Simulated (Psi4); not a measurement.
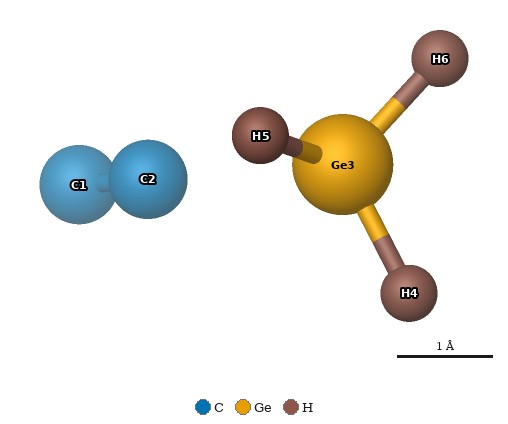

Fig. 1: The input geometry (ball-and-stick view, seen at a tilt; atoms are numbered from 1 in the order of the input). Sticks mark near contacts. Bond lengths as drawn: C–C 1.21 Å and Ge–H 1.53 Å.

## Single-point calculation of C₂H₃Ge (part 1 of 2)

- system: C₂H₃Ge, multiplicity 2
- method: MP2/def2-SVP, UHF (Psi4 1.11)

### Log
```
=> Loading Basis Set <=

    Name: DEF2-SVP
    Role: ORBITAL
    Keyword: BASIS

         ---------------------------------------------------------
                                   SCF
                              UHF Reference
                        1 Threads,   1525 MiB Core
         ---------------------------------------------------------

  ==> Geometry <==

    Molecular point group: c1
    Full point group: C1

    Geometry (in Angstrom), charge = 0, multiplicity = 2:

       Center              X                  Y                   Z               Mass
    ------------   -----------------  -----------------  -----------------  -----------------
         C            1.550027203245    -2.910834676438     1.666215381857    12.000000000000
         C            1.041827203245    -1.956534676438     1.120615381857    12.000000000000
         GE          -0.396372796755     0.744365323562    -0.426184618143    73.921177761000
         H           -1.634272796755     0.255165323562    -1.184384618143     1.007825032230
         H            0.631527203245     1.342965323562    -1.391384618143     1.007825032230
         H           -0.785172796755     1.759665323562     0.652915381857     1.007825032230

  Running in c1 symmetry.

  Rotational constants: A =      2.62999  B =      0.05383  C =      0.05383 [cm^-1]
  Rotational constants: A =  78845.06564  B =   1613.80749  C =   1613.80653 [MHz]
  Nuclear repulsion =  105.131295051242930

  Charge       = 0
  Multiplicity = 2
  Electrons    = 47
  Nalpha       = 24
  Nbeta        = 23

  ==> Algorithm <==

  SCF Algorithm Type is DF.
  DIIS enabled.
  MOM disabled.
  Fractional occupation disabled.
  Guess Type is SAD.
  Energy threshold   = 1.00e-06
  Density threshold  = 1.00e-06
  Integral threshold = 1.00e-12

  ==> Primary Basis <==

  Basis Set: DEF2-SVP
    Blend: DEF2-SVP
    Number of shells: 33
    Number of basis functions: 75
    Number of Cartesian functions: 80
    Spherical Harmonics?: true
    Max angular momentum: 2

   => Loading Basis Set <=

    Name: (DEF2-SVP AUX)
    Role: JKFIT
    Keyword: DF_BASIS_SCF

  ==> Integral Setup <==

  DFHelper Memory: AOs need 0.021 GiB; user supplied 1.118 GiB.
  SCF_SUBTYPE=INCORE selected. In-core MEM_DF algorithm will be used.
  Using in-core AOs.

  ==> MemDFJK: Density-Fitted J/K Matrices <==

    J tasked:                   Yes
    K tasked:                   Yes
    wK tasked:                   No
    Memory [MiB]:              1144
    Algorithm:                 Core
    Schwarz Cutoff:           1E-12
    Mask sparsity (%):       8.8533
    Fitting Condition:        1E-10

   => Auxiliary Basis Set <=

  Basis Set: (DEF2-SVP AUX)
    Blend: DEF2-UNIVERSAL-JKFIT
    Number of shells: 128
    Number of basis functions: 470
    Number of Cartesian functions: 609
    Spherical Harmonics?: true
    Max angular momentum: 5

  Minimum eigenvalue in the overlap matrix is 3.0468599798E-03.
  Reciprocal condition number of the overlap matrix is 8.0472541068E-04.
    Using symmetric orthogonalization.

  ==> Pre-Iterations <==

  SCF Guess: Superposition of Atomic Densities via on-the-fly atomic UHF (no occupation information).

   -------------------------
    Irrep   Nso     Nmo
   -------------------------
     A         75      75
   -------------------------
    Total      75      75
   -------------------------

  ==> Iterations <==

                           Total Energy        Delta E     RMS |[F,P]|

   @DF-UHF iter SAD: -2147.09882966244140   -2.14710e+03   0.00000e+00
   @DF-UHF iter   1: -2150.89400533109256   -3.79518e+00   2.81516e-02 DIIS/ADIIS
   @DF-UHF iter   2: -2151.54433367153570   -6.50328e-01   2.41836e-02 DIIS/ADIIS
   @DF-UHF iter   3: -2152.15265192899324   -6.08318e-01   1.87727e-03 DIIS/ADIIS
   @DF-UHF iter   4: -2152.17201278102129   -1.93609e-02   9.60887e-04 DIIS/ADIIS
   @DF-UHF iter   5: -2152.18086368944478   -8.85091e-03   7.48547e-04 DIIS/ADIIS
   @DF-UHF iter   6: -2152.18870021619841   -7.83653e-03   5.89741e-04 DIIS/ADIIS
   @DF-UHF iter   7: -2152.19858019879666   -9.87998e-03   5.99878e-04 DIIS/ADIIS
   @DF-UHF iter   8: -2152.19887718852760   -2.96990e-04   6.01349e-04 DIIS/ADIIS
   @DF-UHF iter   9: -2152.17705933881416    2.18178e-02   5.49483e-04 DIIS/ADIIS
   @DF-UHF iter  10: -2152.17960304676626   -2.54371e-03   3.52805e-04 DIIS/ADIIS
   @DF-UHF iter  11: -2152.18184867943637   -2.24563e-03   3.04771e-04 DIIS/ADIIS
   @DF-UHF iter  12: -2152.18442115648122   -2.57248e-03   2.54395e-04 DIIS/ADIIS
   @DF-UHF iter  13: -2152.18726771563252   -2.84656e-03   1.97614e-04 DIIS/ADIIS
   @DF-UHF iter  14: -2152.18941611040145   -2.14839e-03   2.62791e-04 DIIS/ADIIS
   @DF-UHF iter  15: -2152.18965792539257   -2.41815e-04   1.20255e-04 DIIS/ADIIS
   @DF-UHF iter  16: -2152.18971612274026   -5.81973e-05   3.51310e-05 DIIS
   @DF-UHF iter  17: -2152.18971984937298   -3.72663e-06   1.94431e-05 DIIS
   @DF-UHF iter  18: -2152.18972239720688   -2.54783e-06   2.22644e-06 DIIS
   @DF-UHF iter  19: -2152.18972242032487   -2.31180e-08   1.19579e-06 DIIS
   @DF-UHF iter  20: -2152.18972242595828   -5.63341e-09   5.74833e-07 DIIS
  Energy and wave function converged.

    Negative totally symmetric eigenvalue detected: -0.077682
    Wavefunction unstable!
    Lowest UHF->UHF stability eigenvalues:
       A -0.077682

    Rotating orbitals by 0.5 * pi / 2 radians along unstable eigenvector.
    Running SCF again with the rotated orbitals.
   @DF-UHF iter  21: -2151.94973351512590   -2.15195e+03   3.64026e-03 DIIS/ADIIS
   @DF-UHF iter  22: -2152.16205038995849   -2.12317e-01   2.01598e-03 DIIS/ADIIS
   @DF-UHF iter  23: -2152.19287109290599   -3.08207e-02   9.46782e-04 DIIS/ADIIS
   @DF-UHF iter  24: -2152.20012752461616   -7.25643e-03   3.07866e-04 DIIS/ADIIS
   @DF-UHF iter  25: -2152.20183196549124   -1.70444e-03   1.73693e-04 DIIS/ADIIS
   @DF-UHF iter  26: -2152.20245253957773   -6.20574e-04   1.15697e-04 DIIS/ADIIS
   @DF-UHF iter  27: -2152.20278998861204   -3.37449e-04   6.37006e-05 DIIS
   @DF-UHF iter  28: -2152.20290580556320   -1.15817e-04   2.07305e-05 DIIS
   @DF-UHF iter  29: -2152.20291694875868   -1.11432e-05   5.38809e-06 DIIS
   @DF-UHF iter  30: -2152.20291745971281   -5.10954e-07   2.32398e-06 DIIS
   @DF-UHF iter  31: -2152.20291756033976   -1.00627e-07   1.45409e-06 DIIS
   @DF-UHF iter  32: -2152.20291761647513   -5.61354e-08   1.19961e-06 DIIS
   @DF-UHF iter  33: -2152.20291766531955   -4.88444e-08   1.11949e-06 DIIS
   @DF-UHF iter  34: -2152.20291773372810   -6.84086e-08   1.06886e-06 DIIS
   @DF-UHF iter  35: -2152.20291783258153   -9.88534e-08   1.03698e-06 DIIS
   @DF-UHF iter  36: -2152.20291788953682   -5.69553e-08   1.03867e-06 DIIS
   @DF-UHF iter  37: -2152.20291788219447    7.34235e-09   1.03551e-06 DIIS
   @DF-UHF iter  38: -2152.20291786932376    1.28707e-08   1.02099e-06 DIIS
   @DF-UHF iter  39: -2152.20291783843550    3.08883e-08   9.52854e-07 DIIS
    Negative totally symmetric eigenvalue detected: -0.012604
    Wavefunction unstable!
    Lowest UHF->UHF stability eigenvalues:
       A -0.012604

    Rotating orbitals by 0.5 * pi / 2 radians along unstable eigenvector.
    Running SCF again with the rotated orbitals.
   @DF-UHF iter  40: -2152.11534759654478   -2.15212e+03   4.10624e-03 DIIS/ADIIS
   @DF-UHF iter  41: -2152.18937566101931   -7.40281e-02   1.16240e-03 DIIS/ADIIS
   @DF-UHF iter  42: -2152.19879215686387   -9.41650e-03   4.38269e-04 DIIS/ADIIS
   @DF-UHF iter  43: -2152.20081489414815   -2.02274e-03   1.90948e-04 DIIS/ADIIS
   @DF-UHF iter  44: -2152.20130948284213   -4.94589e-04   1.52585e-04 DIIS/ADIIS
   @DF-UHF iter  45: -2152.20168886797364   -3.79385e-04   1.47069e-04 DIIS/ADIIS
   @DF-UHF iter  46: -2152.20190232282630   -2.13455e-04   1.51349e-04 DIIS/ADIIS
   @DF-UHF iter  47: -2152.20098947766837    9.12845e-04   1.34325e-04 DIIS/ADIIS
   @DF-UHF iter  48: -2152.19988327184046    1.10621e-03   8.52748e-05 DIIS
   @DF-UHF iter  49: -2152.19990376786473   -2.04960e-05   7.24971e-05 DIIS
   @DF-UHF iter  50: -2152.20008115153223   -1.77384e-04   7.20851e-05 DIIS
   @DF-UHF iter  51: -2152.20007673189093    4.41964e-06   7.25907e-05 DIIS
   @DF-UHF iter  52: -2152.19946846340144    6.08268e-04   6.01628e-05 DIIS
   @DF-UHF iter  53: -2152.19870967839779    7.58785e-04   7.24469e-05 DIIS
   @DF-UHF iter  54: -2152.19870060786843    9.07053e-06   6.26173e-05 DIIS
   @DF-UHF iter  55: -2152.19865567617171    4.49317e-05   1.94820e-05 DIIS
   @DF-UHF iter  56: -2152.19865014337802    5.53279e-06   1.86064e-05 DIIS
   @DF-UHF iter  57: -2152.19864933068948    8.12689e-07   7.73921e-06 DIIS
   @DF-UHF iter  58: -2152.19864952087073   -1.90181e-07   5.00005e-06 DIIS
   @DF-UHF iter  59: -2152.19865047249277   -9.51622e-07   4.86984e-06 DIIS
   @DF-UHF iter  60: -2152.19865071354934   -2.41057e-07   3.37063e-06 DIIS
   @DF-UHF iter  61: -2152.19865076276574   -4.92164e-08   7.19545e-07 DIIS
    Negative totally symmetric eigenvalue detected: -0.070231
    Wavefunction unstable!
    Lowest UHF->UHF stability eigenvalues:
       A -0.070231

    Rotating orbitals by 0.5 * pi / 2 radians along unstable eigenvector.
    Running SCF again with the rotated orbitals.
   @DF-UHF iter  62: -2151.95114638808582   -2.15195e+03   7.16786e-03 DIIS/ADIIS
   @DF-UHF iter  63: -2152.12277893550572   -1.71633e-01   5.04651e-03 DIIS/ADIIS
   @DF-UHF iter  64: -2152.20734591973633   -8.45670e-02   8.06922e-04 DIIS/ADIIS
   @DF-UHF iter  65: -2152.21748603646438   -1.01401e-02   3.86336e-04 DIIS/ADIIS
   @DF-UHF iter  66: -2152.22015942627422   -2.67339e-03   1.95634e-04 DIIS/ADIIS
   @DF-UHF iter  67: -2152.22091555995894   -7.56134e-04   7.97969e-05 DIIS
   @DF-UHF iter  68: -2152.22102452820718   -1.08968e-04   4.49090e-05 DIIS
   @DF-UHF iter  69: -2152.22105242667476   -2.78985e-05   3.02086e-05 DIIS
   @DF-UHF iter  70: -2152.22107477413601   -2.23475e-05   1.92131e-05 DIIS
   @DF-UHF iter  71: -2152.22108862910318   -1.38550e-05   7.91624e-06 DIIS
   @DF-UHF iter  72: -2152.22109088211937   -2.25302e-06   3.16664e-06 DIIS
   @DF-UHF iter  73: -2152.22109110809151   -2.25972e-07   1.09350e-06 DIIS
   @DF-UHF iter  74: -2152.22109112895077   -2.08593e-08   3.94731e-07 DIIS
    Negative totally symmetric eigenvalue detected: -0.007821
    Wavefunction unstable!
    Lowest UHF->UHF stability eigenvalues:
       A -0.007821

    Rotating orbitals by 0.5 * pi / 2 radians along unstable eigenvector.
    Running SCF again with the rotated orbitals.
   @DF-UHF iter  75: -2152.03582364954309   -2.15204e+03   4.41237e-03 DIIS/ADIIS
   @DF-UHF iter  76: -2152.16251065990673   -1.26687e-01   2.10710e-03 DIIS/ADIIS
   @DF-UHF iter  77: -2152.19033267504301   -2.78220e-02   1.09515e-03 DIIS/ADIIS
   @DF-UHF iter  78: -2152.20218519378386   -1.18525e-02   5.52481e-04 DIIS/ADIIS
   @DF-UHF iter  79: -2152.20704848589094   -4.86329e-03   2.80615e-04 DIIS/ADIIS
   @DF-UHF iter  80: -2152.20900047446139   -1.95199e-03   2.29429e-04 DIIS/ADIIS
   @DF-UHF iter  81: -2152.21095572788545   -1.95525e-03   2.07503e-04 DIIS/ADIIS
   @DF-UHF iter  82: -2152.21285597464430   -1.90025e-03   1.94929e-04 DIIS/ADIIS
   @DF-UHF iter  83: -2152.21482349443068   -1.96752e-03   1.84150e-04 DIIS/ADIIS
   @DF-UHF iter  84: -2152.21801504834411   -3.19155e-03   1.49889e-04 DIIS/ADIIS
   @DF-UHF iter  85: -2152.22043908702653   -2.42404e-03   1.52739e-04 DIIS/ADIIS
   @DF-UHF iter  86: -2152.22007170142706    3.67386e-04   9.88311e-05 DIIS
   @DF-UHF iter  87: -2152.22091956156237   -8.47860e-04   1.98626e-04 DIIS/ADIIS
   @DF-UHF iter  88: -2152.22111317242843   -1.93611e-04   1.37045e-04 DIIS/ADIIS
   @DF-UHF iter  89: -2152.22119164781270   -7.84754e-05   1.48914e-04 DIIS/ADIIS
   @DF-UHF iter  90: -2152.22126081026317   -6.91625e-05   1.33677e-04 DIIS/ADIIS
   @DF-UHF iter  91: -2152.22131991372589   -5.91035e-05   1.00080e-04 DIIS/ADIIS
   @DF-UHF iter  92: -2152.22137153687390   -5.16231e-05   7.13453e-05 DIIS
   @DF-UHF iter  93: -2152.22140958179853   -3.80449e-05   3.20054e-05 DIIS
   @DF-UHF iter  94: -2152.22142330420274   -1.37224e-05   2.82410e-06 DIIS
   @DF-UHF iter  95: -2152.22142395697574   -6.52773e-07   3.30991e-06 DIIS
   @DF-UHF iter  96: -2152.22142432825240   -3.71277e-07   1.56391e-06 DIIS
   @DF-UHF iter  97: -2152.22142446261569   -1.34363e-07   4.20579e-07 DIIS
    Wavefunction stable under totally symmetric rotations.
    Lowest totally symmetric eigenvalue: 0.000006
    Lowest UHF->UHF stability eigenvalues:
       A 0.000006

    Stability analysis over.

  ==> Post-Iterations <==

   @Spin Contamination Metric:   9.984987488E-01
   @S^2 Expected:                7.500000000E-01
   @S^2 Observed:                1.748498749E+00
   @S   Expected:                5.000000000E-01
   @S   Observed:                5.000000000E-01

    Orbital Energies [Eh]
    ---------------------

    Alpha Occupied:

       1A   -405.229302     2A    -52.157594     3A    -46.258350
       4A    -46.258347     5A    -46.258276     6A    -11.325555
       7A    -11.279706     8A     -7.211684     9A     -5.190038
      10A     -5.190026    11A     -5.187635    12A     -1.663962
      13A     -1.663954    14A     -1.662885    15A     -1.660095
      16A     -1.660088    17A     -1.115002    18A     -0.714560
      19A     -0.656009    20A     -0.528223    21A     -0.492843
      22A     -0.492585    23A     -0.479123    24A     -0.456152

    Alpha Virtual:

      25A      0.022667    26A      0.147239    27A      0.158951
      28A      0.184133    29A      0.186669    30A      0.201653
      31A      0.279168    32A      0.416985    33A      0.417576
      34A      0.469967    35A      0.523408    36A      0.525057
      37A      0.525741    38A      0.550632    39A      0.605116
      40A      0.619112    41A      0.620940    42A      0.645586
      43A      0.663425    44A      0.674009    45A      0.735759
      46A      0.811500    47A      0.835136    48A      0.951043
      49A      1.095676    50A      1.095767    51A      1.234601
      52A      1.602130    53A      1.718388    54A      1.723085
      55A      1.724112    56A      1.735644    57A      1.740173
      58A      1.757788    59A      1.848324    60A      1.992286
      61A      1.992339    62A      2.113922    63A      2.170367
      64A      2.170488    65A      2.181080    66A      2.181490
      67A      2.402733    68A      2.741093    69A      2.742288
      70A      2.775858    71A      2.806411    72A      2.886881
      73A      3.059101    74A      3.059176    75A      3.263642

    Beta Occupied:

       1A   -405.231414     2A    -52.158481     3A    -46.261525
       4A    -46.258520     5A    -46.258518     6A    -11.277297
       7A    -11.270743     8A     -7.216059     9A     -5.198254
      10A     -5.190665    11A     -5.190653    12A     -1.666818
      13A     -1.665715    14A     -1.665709    15A     -1.661005
      16A     -1.660999    17A     -0.988678    18A     -0.757096
      19A     -0.502017    20A     -0.501894    21A     -0.458762
      22A     -0.427564    23A     -0.351147

    Beta Virtual:

      24A     -0.006945    25A      0.015460    26A      0.140673
      27A      0.143820    28A      0.172136    29A      0.233059
      30A      0.275014    31A      0.283090    32A      0.414480
      33A      0.415240    34A      0.469701    35A      0.496283
      36A      0.497791    37A      0.531056    38A      0.561524
      39A      0.613186    40A      0.618038    41A      0.634156
      42A      0.661969    43A      0.674603    44A      0.715560
      45A      0.751217    46A      0.855416    47A      0.887154
      48A      0.978948    49A      1.086145    50A      1.086219
      51A      1.311669    52A      1.600494    53A      1.715957
      54A      1.716075    55A      1.807748    56A      1.810764
      57A      1.820847    58A      1.835704    59A      1.844301
      60A      1.987649    61A      1.987699    62A      2.110227
      63A      2.163910    64A      2.164010    65A      2.230267
      66A      2.230320    67A      2.471439    68A      2.731070
      69A      2.731137    70A      2.844350    71A      2.847545
      72A      2.871767    73A      3.053777    74A      3.053850
      75A      3.314798

    Final Occupation by Irrep:
              A
    DOCC [    23 ]
    SOCC [     1 ]
    NA   [    24 ]
    NB   [    23 ]

  @DF-UHF Final Energy: -2152.22142446261569

   => Energetics <=
```

The Psi4 run behind this (6 atoms in its input) took 8.4 s of wall time on one thread of AMD EPYC 9R45 (Zen 5). The host was shared with other jobs, which can slow a run.
